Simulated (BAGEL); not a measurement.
# C5H4O2 (2-furaldehyde) at HF/6-31G(d) (density fitting with cc-pvqz-jkfit, spherical functions)

Aim: the energy change on altering one bond length of C5H4O2 (2-furaldehyde) at HF/6-31G* (density fitting with cc-pvqz-jkfit, spherical functions), from 2 runs. 

The calculation is run with BAGEL 1.2.2.

1 further run of the same task is left out (set aside as unsound or not needed). Runs told in other sessions of the task aren't counted.

**1. The molecule**

C5H4O2: 11 atoms, total charge 0, spin state singlet. SMILES: `O=Cc1ccco1`. The shape is that of a PBE0-D4/def2-TZVP optimisation. This is one conformer, not always the lowest.

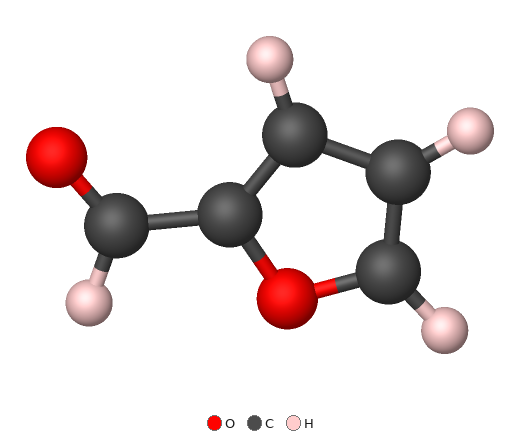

Viewed from a chosen angle; oxygen red, carbon dark grey, hydrogen pink.

**2. The energy at HF/6-31G(d) (density fitting with cc-pvqz-jkfit, spherical functions)**

The input, job.json:

```json
{ "bagel": [

{
  "title": "molecule",
  "basis": "6-31gs.json",
  "df_basis": "cc-pvqz-jkfit",
  "angstrom": true,
  "geometry": [
    { "atom": "O", "xyz": [       0.367230,      -1.650660,       2.356660 ] },
    { "atom": "C", "xyz": [       0.061690,      -1.675540,       1.189180 ] },
    { "atom": "C", "xyz": [       0.014960,      -0.500530,       0.341860 ] },
    { "atom": "C", "xyz": [       0.266770,       0.821670,       0.565710 ] },
    { "atom": "C", "xyz": [       0.045410,       1.481990,      -0.665060 ] },
    { "atom": "C", "xyz": [      -0.324590,       0.513440,      -1.546740 ] },
    { "atom": "O", "xyz": [      -0.348210,      -0.687980,      -0.956540 ] },
    { "atom": "H", "xyz": [      -0.209870,      -2.619450,       0.674360 ] },
    { "atom": "H", "xyz": [       0.572770,       1.246420,       1.508260 ] },
    { "atom": "H", "xyz": [       0.145060,       2.534390,      -0.876660 ] },
    { "atom": "H", "xyz": [      -0.591230,       0.536230,      -2.591030 ] }
  ]
},

{
  "title": "hf"
},

{
  "title": "print",
  "file": "orbitals.molden",
  "orbitals": true
}

]}
```

The basis set 6-31G* is read from a file made from the Basis Set Exchange's data (not shown).

The run is started by

```sh
$ BAGEL_NUM_THREADS=1 BAGEL job.json > job.out
```

Log:

```text
* using 1 threads per process

  ===============================================================
  ===============================================================

  *** Geometry ***

  { "atom" : "O", "xyz" : [      0.693964,     -3.119295,      4.453442 ] },
  { "atom" : "C", "xyz" : [      0.116577,     -3.166312,      2.247225 ] },
  { "atom" : "C", "xyz" : [      0.028270,     -0.945865,      0.646022 ] },
  { "atom" : "C", "xyz" : [      0.504122,      1.552731,      1.069037 ] },
  { "atom" : "C", "xyz" : [      0.085812,      2.800555,     -1.256781 ] },
  { "atom" : "C", "xyz" : [     -0.613386,      0.970261,     -2.922915 ] },
  { "atom" : "O", "xyz" : [     -0.658022,     -1.300094,     -1.807599 ] },
  { "atom" : "H", "xyz" : [     -0.396597,     -4.950043,      1.274356 ] },
  { "atom" : "H", "xyz" : [      1.082378,      2.355392,      2.850198 ] },
  { "atom" : "H", "xyz" : [      0.274124,      4.789303,     -1.656647 ] },
  { "atom" : "H", "xyz" : [     -1.117263,      1.013328,     -4.896337 ] },

  Number of auxiliary basis functions:      946

  Since a DF basis is specified, we compute 2- and 3-index integrals:
    o Being stored without compression. Storage requirement is 0.085 GB

  Number of basis functions:      106
  Number of electrons      :       50

    * METHOD: MOLECULE                             1.63

  *** RHF ***

  === Nuclear Repulsion ===
   272.1943841111

      * DIIS with orbital gradients will be used.

  === RHF iteration (6-31gs.json) ===
      0       -341.07478679          0.01721090           0.29
      1       -341.23519728          0.01277430           0.30
      2       -341.34823361          0.00207913           0.28
      3       -341.35279460          0.00077365           0.28
      4       -341.35335953          0.00024137           0.28
      5       -341.35348213          0.00012313           0.28
      6       -341.35351629          0.00006499           0.28
      7       -341.35352867          0.00002213           0.28
      8       -341.35352963          0.00000967           0.31
      9       -341.35352978          0.00000525           0.28
     10       -341.35352984          0.00000279           0.28
     11       -341.35352985          0.00000088           0.28
     12       -341.35352986          0.00000057           0.28
     13       -341.35352986          0.00000027           0.28
     14       -341.35352986          0.00000009           0.28
     15       -341.35352986          0.00000005           0.28
     16       -341.35352986          0.00000003           0.28
     17       -341.35352986          0.00000001           0.28
     18       -341.35352986          0.00000001           0.31
    * SCF iteration converged.

    * Permanent dipole moment:
           (    0.205208,    -0.792614,     1.243230) a.u.

    * METHOD: HF                                   5.94

    * METHOD: PRINT                                0.03

  ===============================================================
```

Wall time 8.1 s (1 thread of Intel Xeon Platinum 8259CL at 2.50GHz (Skylake/Cascade Lake), shared host); peak memory 0.28 GiB.

**3. The distorted shape, same level**

The input, job.json:

```json
{ "bagel" : [

{
  "title" : "molecule",
  "basis" : "6-31gs.json",
  "df_basis" : "cc-pvqz-jkfit",
  "angstrom" : true,
  "geometry" : [
    { "atom" : "O", "xyz" : [    0.352281,   -1.808531,    2.388402 ] },
    { "atom" : "C", "xyz" : [    0.046741,   -1.833411,    1.220922 ] },
    { "atom" : "C", "xyz" : [    0.000011,   -0.658401,    0.373602 ] },
    { "atom" : "C", "xyz" : [    0.251821,    0.663799,    0.597452 ] },
    { "atom" : "C", "xyz" : [    0.030461,    1.324119,   -0.633318 ] },
    { "atom" : "C", "xyz" : [   -0.339539,    0.355569,   -1.514998 ] },
    { "atom" : "O", "xyz" : [   -0.363159,   -0.845851,   -0.924798 ] },
    { "atom" : "H", "xyz" : [   -0.224819,   -2.777321,    0.706102 ] },
    { "atom" : "H", "xyz" : [    0.557821,    1.088549,    1.540002 ] },
    { "atom" : "H", "xyz" : [    0.145060,    2.534390,   -0.876660 ] },
    { "atom" : "H", "xyz" : [   -0.606179,    0.378359,   -2.559288 ] }
  ]
},
{ "title" : "hf" },
{ "title" : "print", "file" : "orbitals.molden", "orbitals" : true }

]}
```

The basis set 6-31G* is read from a file made from the Basis Set Exchange's data (not shown).

The run is started by

```sh
$ BAGEL_NUM_THREADS=1 BAGEL job.json > job.out
```

Log:

```text
* using 1 threads per process

  ===============================================================
  ===============================================================

  *** Geometry ***

  { "atom" : "O", "xyz" : [      0.665715,     -3.417628,      4.513426 ] },
  { "atom" : "C", "xyz" : [      0.088328,     -3.464645,      2.307208 ] },
  { "atom" : "C", "xyz" : [      0.000021,     -1.244198,      0.706005 ] },
  { "atom" : "C", "xyz" : [      0.475873,      1.254398,      1.129021 ] },
  { "atom" : "C", "xyz" : [      0.057563,      2.502222,     -1.196798 ] },
  { "atom" : "C", "xyz" : [     -0.641636,      0.671928,     -2.862931 ] },
  { "atom" : "O", "xyz" : [     -0.686271,     -1.598427,     -1.747615 ] },
  { "atom" : "H", "xyz" : [     -0.424846,     -5.248376,      1.334339 ] },
  { "atom" : "H", "xyz" : [      1.054129,      2.057059,      2.910182 ] },
  { "atom" : "H", "xyz" : [      0.274124,      4.789303,     -1.656647 ] },
  { "atom" : "H", "xyz" : [     -1.145512,      0.714995,     -4.836353 ] },

  Number of auxiliary basis functions:      946

  Since a DF basis is specified, we compute 2- and 3-index integrals:
    o Being stored without compression. Storage requirement is 0.085 GB

  Number of basis functions:      106
  Number of electrons      :       50

    * METHOD: MOLECULE                             1.62

  *** RHF ***

  === Nuclear Repulsion ===
   271.4729970896

      * DIIS with orbital gradients will be used.

  === RHF iteration (6-31gs.json) ===
      0       -341.05677767          0.01719639           0.32
      1       -341.21916903          0.01275243           0.28
      2       -341.33218730          0.00208783           0.28
      3       -341.33688047          0.00077550           0.28
      4       -341.33744888          0.00023995           0.28
      5       -341.33757129          0.00012380           0.29
      6       -341.33760438          0.00006494           0.29
      7       -341.33761651          0.00002167           0.28
      8       -341.33761740          0.00000948           0.28
      9       -341.33761755          0.00000525           0.28
     10       -341.33761761          0.00000276           0.28
     11       -341.33761762          0.00000089           0.28
     12       -341.33761763          0.00000059           0.30
     13       -341.33761763          0.00000028           0.28
     14       -341.33761763          0.00000010           0.28
     15       -341.33761763          0.00000005           0.28
     16       -341.33761763          0.00000003           0.28
     17       -341.33761763          0.00000001           0.28
     18       -341.33761763          0.00000001           0.28
    * SCF iteration converged.

    * Permanent dipole moment:
           (    0.205450,    -0.772621,     1.232826) a.u.

    * METHOD: HF                                   5.94

    * METHOD: PRINT                                0.02

  ===============================================================
```

It took 8.1 s on 1 thread of Intel Xeon Platinum 8259CL at 2.50GHz (Skylake/Cascade Lake), shared host; peak memory 0.28 GiB.

**4. What came out**

At HF/6-31G* (density fitting with cc-pvqz-jkfit, spherical functions):

```
                                                          quantity          value
                                         first shape: total energy  -341.35353 Eh
                                        first shape: dipole moment         3.78 D
                                          first shape: HOMO energy       -9.07 eV
                                          first shape: LUMO energy        2.32 eV
                                        first shape: HOMO–LUMO gap       11.40 eV
                                     distorted shape: total energy  -341.33762 Eh
                                    distorted shape: dipole moment         3.73 D
                                      distorted shape: HOMO energy       -9.10 eV
                                      distorted shape: LUMO energy        2.30 eV
                                    distorted shape: HOMO–LUMO gap       11.40 eV
energy change with the C5–H10 bond stretched from 1.078 to 1.240 Å       0.433 eV
```

In words: With the C5–H10 bond stretched from 1.078 to 1.240 Å the energy rises by 0.43 eV (41.8 kJ/mol). The first shape isn't relaxed at this level, so the change isn't measured from a minimum.
